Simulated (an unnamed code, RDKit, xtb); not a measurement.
# C5H9BClF: ranking a sample of isomers, part 2 of 2

A sample of isomers of C5H9BClF is drawn. Aim: find which of them has the lowest free energy at 298.15 K, then its properties. The sample is small against all isomers, and the most stable one of this formula need not be in it.

xtb, the unnamed code and PySCF; isolated molecules.

## Step 6: After refinement

```csv
label,spin,r2SCAN-D4/def2-SVP (kcal/mol),"r2SCAN-D4/def2-SVP, relaxed (kcal/mol)",time
c337a,singlet,0.0,0.0,29 s
c526c,singlet,14.7,14.0,59 s
c526ct,triplet,111.2,71.1,5.5 min
```

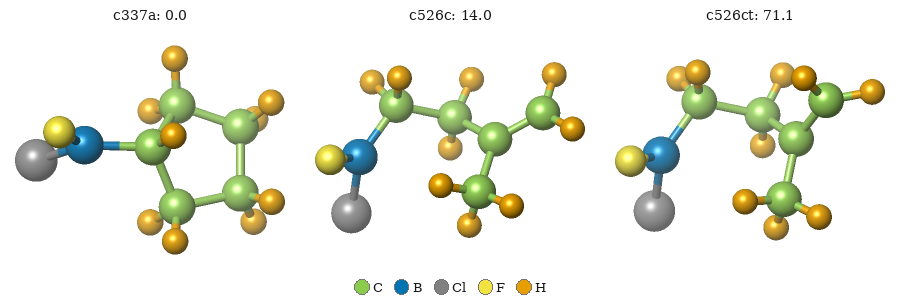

The relaxed structures, with energies at r2SCAN-D4/def2-SVP in kcal/mol.

## Step 7: Harmonic analysis of the finalists

The lowest few in one piece go on as finalists. In this search the thermal terms come from GFN2-xTB at its own nearest minimum. The first, c337a:

Input file start.xyz:

```xyz
17
c337a
C      1.181480    -0.635134    -0.256674
C      0.180868     0.412931     0.278962
C     -1.122236     0.116186    -0.487743
C     -1.061438    -1.390330    -0.850211
C      0.290972    -1.897239    -0.308525
B      2.479404    -0.792618     0.594769
Cl     2.413015    -1.221437     2.314012
F      3.688340    -0.617172     0.082454
H      1.471095    -0.358333    -1.288978
H      0.529969     1.450492     0.152541
H      0.037386     0.245544     1.360806
H     -1.168787     0.728812    -1.402818
H     -2.011563     0.374537     0.108538
H     -1.903042    -1.961337    -0.427292
H     -1.108751    -1.525391    -1.942905
H      0.171431    -2.288114     0.716931
H      0.724205    -2.707000    -0.917469
```

Started as:

```bash
xtb start.xyz --gfn 2 --ohess tight
```

The log of the run, shortened:

```text
* xtb version 6.7.1
[...]
          :  # basis functions                  47          :
[...]
          :  # electrons                        46          :
[...]
          :  Hamiltonian                  GFN2-xTB          :
[...]
          :  net charge                          0          :
          :  unpaired electrons                  0          :
[...]
   *** convergence criteria satisfied after 13 iterations ***
[...]
   *** GEOMETRY OPTIMIZATION CONVERGED AFTER 7 ITERATIONS ***
[...]
   *** convergence criteria satisfied after 3 iterations ***
[...]
         ::                     SUMMARY                     ::
         :::::::::::::::::::::::::::::::::::::::::::::::::::::
         :: total energy             -25.902496095435 Eh    ::
         :: gradient norm              0.000369862201 Eh/a0 ::
         :: HOMO-LUMO gap              4.663646192718 eV    ::
         ::.................................................::
         :: SCC energy               -26.151187300086 Eh    ::
         :: -> isotropic ES            0.046758041293 Eh    ::
         :: -> anisotropic ES          0.001571878164 Eh    ::
         :: -> anisotropic XC          0.005157389487 Eh    ::
         :: -> dispersion             -0.012142431801 Eh    ::
         :: repulsion energy           0.248691204651 Eh    ::
         :: add. restraining           0.000000000000 Eh    ::
         :: total charge              -0.000000000000 e     ::
         :::::::::::::::::::::::::::::::::::::::::::::::::::::
[...]
        23        2.0000           -0.4233859             -11.5209 (HOMO)
        24                         -0.2520009              -6.8573 (LUMO)
[...]
molecular dipole:
                 x           y           z       tot (Debye)
 q only:       -0.853       0.088      -0.504
   full:       -0.658       0.087      -0.470       2.067
molecular quadrupole (traceless):
[...]
          | TOTAL ENERGY              -25.902496095582 Eh   |
          | TOTAL ENTHALPY            -25.756256823665 Eh   |
          | TOTAL FREE ENERGY         -25.800405253914 Eh   |
          | GRADIENT NORM               0.000370564659 Eh/α |
[...]
```

## Step 8: Zero-point energy and free-energy terms

As xtb prints them, at 298.15 K, with its own treatment of low modes:

```csv
label,SMILES,spin,lowest mode (cm⁻¹),zero-point (kcal/mol),G − E (kcal/mol)
c337a,FB(Cl)C1CCCC1,singlet,19,85.8,64.1
c526c,C=C(C)CCB(F)Cl,singlet,40,83.0,60.7
c526ct,[CH2][C]([CH3])[CH2][CH2][B]([F])[Cl] ‡,triplet,38,79.5,57.0
```

‡ marks the bonded skeleton alone, with all bonds drawn single: no Lewis structure was assigned that passes a check against the bond lengths.

## Step 9: Last filter: a higher level

Single points at CCSD(T)/def2-SVP + MP2/def2-TZVPP - MP2/def2-SVP on the refined geometries decide the order.

c337a, CCSD(T)/def2-SVP:

Input file input.yaml:

```yaml
crystal:
  periodic: [false, false, false]
  atoms:
    - {symbol: C, position_ang: [1.181480, -0.635134, -0.256674]}
    - {symbol: C, position_ang: [0.180868, 0.412931, 0.278962]}
    - {symbol: C, position_ang: [-1.122236, 0.116186, -0.487743]}
    - {symbol: C, position_ang: [-1.061438, -1.390330, -0.850211]}
    - {symbol: C, position_ang: [0.290972, -1.897239, -0.308525]}
    - {symbol: B, position_ang: [2.479404, -0.792618, 0.594769]}
    - {symbol: Cl, position_ang: [2.413015, -1.221437, 2.314012]}
    - {symbol: F, position_ang: [3.688340, -0.617172, 0.082454]}
    - {symbol: H, position_ang: [1.471095, -0.358333, -1.288978]}
    - {symbol: H, position_ang: [0.529969, 1.450492, 0.152541]}
    - {symbol: H, position_ang: [0.037386, 0.245544, 1.360806]}
    - {symbol: H, position_ang: [-1.168787, 0.728812, -1.402818]}
    - {symbol: H, position_ang: [-2.011563, 0.374537, 0.108538]}
    - {symbol: H, position_ang: [-1.903042, -1.961337, -0.427292]}
    - {symbol: H, position_ang: [-1.108751, -1.525391, -1.942905]}
    - {symbol: H, position_ang: [0.171431, -2.288114, 0.716931]}
    - {symbol: H, position_ang: [0.724205, -2.707000, -0.917469]}
basis:
  gaussian: {orbitals: def2-SVP}
correlation: {method: ccsd_t, frozen_orbitals: {Cl: 5, F: 1, B: 1, C: 1, H: 0}}
```

Started as:

```bash
dft run input.yaml --threads 2 --pin off --max-ram 5220MiB --events-out events.jsonl --progress --plain --runs-dir runs
```

The log of the run, shortened:

```text
Warning: RAYON_NUM_THREADS=2 ignored (pool sized by the plan → 2); use --threads N
Functional definition: HF
  name "HF"
[...]
1630 factors; integrals over basis functions are off by at most 1.4e-3 eV
[...]
mean field -21168.77048204 eV, -777.9379665072 hartree, gradient 1.3e-6 eV, S^2 0.000000; 0 other end points of the search recorded, 0 dependent functions left out
12 core orbitals not correlated: weight in the atoms' cores, before any rotation towards them, 1.000 or more for the frozen orbitals, at most 0.000 for the correlated occupied ones
reference -21168.77048204 eV, -777.9379665072 hartree; 23, 23 occupied and 126, 126 virtual orbitals, 1630 factors
second order -29.92669835 eV of doubles, -0.00000000 eV of singles
cycle   1  -31.06624898 eV  change    -1.1e0 eV  update   1.1e-1
[...]
cycle   8  -31.91974296 eV  change    5.7e-5 eV  update   4.3e-5
perturbative correction -0.94426505 eV, -0.0347011004 hartree
Total energy: -21201.63449005 eV, -779.1456965253 hartree
```

It took 80 s on 2 threads of Intel Xeon at 2.70GHz, shared host; peak memory 1.8 GiB.

## Step 10: c337a at MP2/def2-TZVPP

Changes to input.yaml since step 9:

```diff
@@ -21,3 +21,6 @@
 basis:
-  gaussian: {orbitals: def2-SVP}
-correlation: {method: ccsd_t, frozen_orbitals: {Cl: 5, F: 1, B: 1, C: 1, H: 0}}
+  gaussian:
+    orbitals: def2-TZVPP
+correlation:
+  method: mp2
+  frozen_orbitals: {Cl: 5, F: 1, B: 1, C: 1, H: 0}
```

Started as:

```bash
dft run input.yaml --threads 2 --pin off --max-ram 5220MiB --events-out events.jsonl --progress --plain --runs-dir runs
```

The log of the run:

```text
Warning: RAYON_NUM_THREADS=2 ignored (pool sized by the plan → 2); use --threads N
[... 2 set-up lines as earlier in the session ...]
  exchange = exact_x
  correlation = 0
2298 factors; integrals over basis functions are off by at most 1.2e-3 eV
mean field evaluation 1: about -21177.0367 eV, gradient 4.6e1 eV
mean field evaluation 2: about -21177.3677 eV, gradient 4.6e1 eV
mean field evaluation 4: about -21182.6929 eV, gradient 5.3e0 eV
mean field evaluation 8: about -21182.7902 eV, gradient 2.1e-1 eV
mean field -21182.79041323 eV, -778.4531894752 hartree, gradient 1.4e-6 eV, S^2 0.000000; 0 other end points of the search recorded, 0 dependent functions left out
12 core orbitals not correlated: weight in the atoms' cores, before any rotation towards them, 1.000 or more for the frozen orbitals, at most 0.000 for the correlated occupied ones
reference -21182.79041323 eV, -778.4531894752 hartree; 23, 23 occupied and 350, 350 virtual orbitals, 2298 factors
second order -37.69223126 eV of doubles, -0.00000000 eV of singles
Total energy: -21220.48264449 eV, -779.8383534252 hartree
```

It took 23 s on 2 threads of Intel Xeon at 2.70GHz, shared host; peak memory 1.7 GiB.

## Step 11: c526c at CCSD(T)/def2-SVP

Input file input.yaml:

```yaml
crystal:
  periodic: [false, false, false]
  atoms:
    - {symbol: C, position_ang: [-2.624821, -0.501428, 0.124258]}
    - {symbol: C, position_ang: [-1.408698, -0.256601, -0.388688]}
    - {symbol: C, position_ang: [-0.914851, 1.141288, -0.633828]}
    - {symbol: C, position_ang: [-0.466095, -1.379913, -0.747061]}
    - {symbol: C, position_ang: [0.887153, -1.296948, -0.010500]}
    - {symbol: B, position_ang: [1.880058, -0.188404, -0.481467]}
    - {symbol: Cl, position_ang: [2.230375, 0.085911, -2.198957]}
    - {symbol: F, position_ang: [2.561340, 0.555203, 0.379098]}
    - {symbol: H, position_ang: [-3.313625, 0.312066, 0.373777]}
    - {symbol: H, position_ang: [-2.971219, -1.524538, 0.303195]}
    - {symbol: H, position_ang: [-0.595398, 1.275014, -1.681152]}
    - {symbol: H, position_ang: [-1.684913, 1.891254, -0.403806]}
    - {symbol: H, position_ang: [-0.035941, 1.375934, -0.004069]}
    - {symbol: H, position_ang: [-0.274254, -1.360788, -1.836772]}
    - {symbol: H, position_ang: [-0.952461, -2.343335, -0.526921]}
    - {symbol: H, position_ang: [1.429548, -2.250018, -0.172931]}
    - {symbol: H, position_ang: [0.730829, -1.219003, 1.079564]}
basis:
  gaussian:
    orbitals: def2-SVP
correlation:
  method: ccsd_t
  frozen_orbitals: {Cl: 5, F: 1, B: 1, C: 1, H: 0}
```

Started as:

```bash
dft run input.yaml --threads 2 --pin off --max-ram 5220MiB --events-out events.jsonl --progress --plain --runs-dir runs
```

The log of the run, shortened:

```text
Warning: RAYON_NUM_THREADS=2 ignored (pool sized by the plan → 2); use --threads N
[... 2 set-up lines as earlier in the session ...]
[...]
1631 factors; integrals over basis functions are off by at most 1.2e-3 eV
[...]
mean field -21168.25692480 eV, -777.9190936265 hartree, gradient 2.8e-6 eV, S^2 0.000000; 0 other end points of the search recorded, 0 dependent functions left out
12 core orbitals not correlated: weight in the atoms' cores, before any rotation towards them, 1.000 or more for the frozen orbitals, at most 0.000 for the correlated occupied ones
reference -21168.25692480 eV, -777.9190936265 hartree; 23, 23 occupied and 126, 126 virtual orbitals, 1631 factors
second order -29.78144218 eV of doubles, -0.00000000 eV of singles
cycle   1  -30.94134322 eV  change    -1.2e0 eV  update   1.2e-1
[...]
cycle   8  -31.84501579 eV  change    2.9e-5 eV  update   5.2e-5
perturbative correction -0.96720476 eV, -0.0355441193 hartree
Total energy: -21201.06914534 eV, -779.1249204906 hartree
```

Wall time 86 s (2 threads of Intel Xeon at 2.70GHz, shared host); peak memory 1.8 GiB.

## Step 12: The ranking

Energies in kcal/mol from c337a; G adds the thermal terms to the CCSD(T)/def2-SVP + MP2/def2-TZVPP - MP2/def2-SVP energy. The columns left of the relaxed level are at the tight-binding geometries.

```csv
label,SMILES,spin,r2SCAN-D4/def2-SVP,"r2SCAN-D4/def2-SVP, relaxed",HF/def2-SVP,MP2/def2-SVP,CCSD(T)/def2-SVP + MP2/def2-TZVPP - MP2/def2-SVP,G,share at equilibrium,T1
c337a,FB(Cl)C1CCCC1,singlet,0.0,0.0,0.0,0.0,0.0,0.0,100.0 %,0.010
c526c,C=C(C)CCB(F)Cl,singlet,14.7,14.0,11.8,15.2,12.7,9.3,< 0.1 %,0.011
c526ct,[CH2][C]([CH3])[CH2][CH2][B]([F])[Cl] ‡,triplet,111.2,71.1,55.0,85.0,82.4,75.3,< 0.1 %,0.012
```

‡ marks the bonded skeleton alone, with all bonds drawn single: no Lewis structure was assigned that passes a check against the bond lengths.

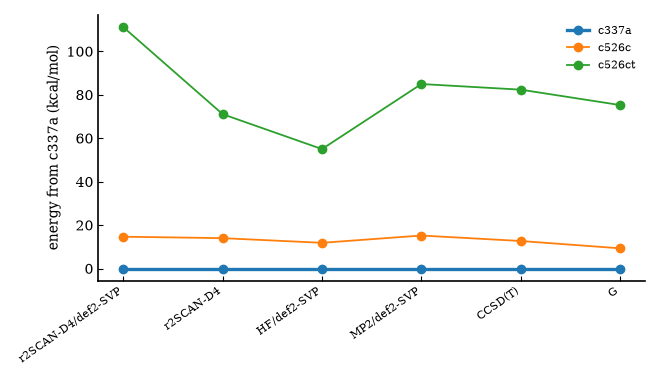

The finalists at each level, measured from c337a.

Lowest found: c337a, `FB(Cl)C1CCCC1`, a singlet. Some bond lengths: C1–C2 1.545 Å, C2–C3 1.541 Å, C3–C4 1.551 Å, C1–C5 1.546 Å, C4–C5 1.543 Å, C1–B6 1.560 Å, B6–Cl7 1.773 Å, B6–F8 1.325 Å, C1–H9 1.107 Å, C2–H10 1.102 Å, C2–H11 1.104 Å, C3–H12 1.102 Å, C3–H13 1.101 Å, C4–H14 1.101 Å, C4–H15 1.102 Å, C5–H16 1.104 Å. Some angles: C1–C2–C3 104.2°, C2–C1–C5 101.1°, C2–C1–B6 114.7°, C5–C1–B6 114.5°, C2–C3–C4 105.7°, C3–C4–C5 105.8°, C1–C5–C4 104.4°, C1–B6–Cl7 121.5°, C1–B6–F8 122.3°, Cl7–B6–F8 116.2°.

```xyz
17

C     1.1815   -0.6351   -0.2567
C     0.1809    0.4129    0.2790
C    -1.1222    0.1162   -0.4877
C    -1.0614   -1.3903   -0.8502
C     0.2910   -1.8972   -0.3085
B     2.4794   -0.7926    0.5948
Cl    2.4130   -1.2214    2.3140
F     3.6883   -0.6172    0.0825
H     1.4711   -0.3583   -1.2890
H     0.5300    1.4505    0.1525
H     0.0374    0.2455    1.3608
H    -1.1688    0.7288   -1.4028
H    -2.0116    0.3745    0.1085
H    -1.9030   -1.9613   -0.4273
H    -1.1088   -1.5254   -1.9429
H     0.1714   -2.2881    0.7169
H     0.7242   -2.7070   -0.9175
```

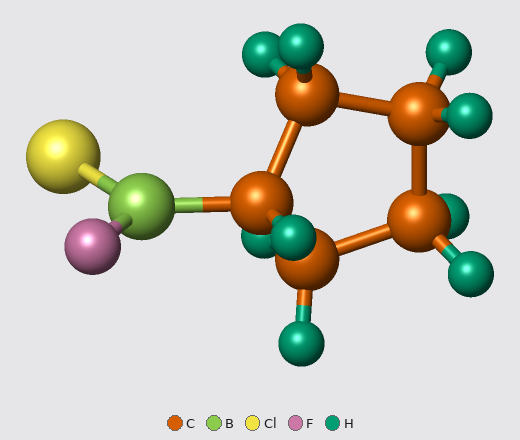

The lowest structure found, seen from a chosen angle (carbon orange, boron green, chlorine yellow, fluorine pink, hydrogen teal).

## Step 13: Summary of results

This closing draws on all 2 parts.

| quantity | value |
| --- | --- |
| lowest structure found | FB(Cl)C1CCCC1, singlet |
| next finalist | C=C(C)CCB(F)Cl, singlet, 9.3 kcal/mol higher in G |
| share at equilibrium, among the finalists | 100.0 % |
| funnel | 17 starts, 16 minima at GFN2-xTB, 6 screening runs, 3 relaxed, 3 ranked |

In words: The search ends on `FB(Cl)C1CCCC1`. Among the finalists first place is clear (9.3 kcal/mol); structures outside the list aren't covered. r2SCAN-D4/def2-SVP, r2SCAN-D4/def2-SVP, relaxed, HF/def2-SVP and MP2/def2-SVP already put its bonding pattern lowest among the structures in one piece. 4 minima inside the window were never screened. The search is not exhaustive (a finite list of starts, one conformer a finalist), so a lower isomer can't be ruled out. Only 5 drawn patterns were tried, so whole families of isomers are missing, and the result ranks this sample alone. The lowest isomer need not be the one that is made and kept in a bottle, which depends on barriers.
